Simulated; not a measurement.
# States layer by layer in 1T-MnSe₂ under Y₂CO₂ MXene

The density of states of 1T-MnSe₂ under Y₂CO₂ MXene, projected onto the atoms of each layer (LDA+U, 18 × 18 k-points in the plane). Symbols along the top name the layers, the dashed line is the Fermi level. The brightest or darkest 1 % of values share one colour.

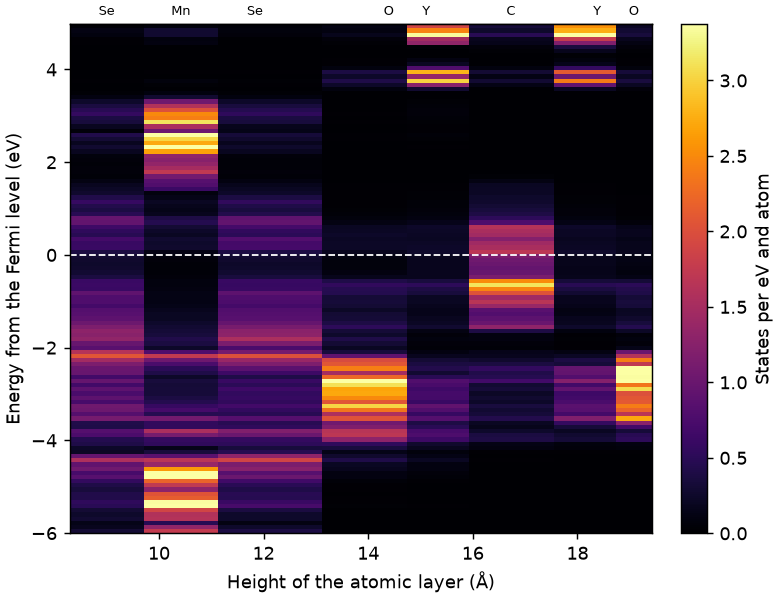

Within 1 eV of the Fermi level the C layer at 16.7 Å has the most states, 1.38 per eV and atom, and the Mn layer at 10.4 Å the fewest, 0.17. Both sheets share one cell in the plane, so at least one of them is strained.

Values given without a source come from calculations.

Run time: 2.4 min on 4 threads of Arm Neoverse V2, shared host (SCF, bands and DOS, LDA+U, spin-polarised, Y2MnCSe2O2, 8 atoms, k-mesh 18×18×1, cutoff 420 eV).
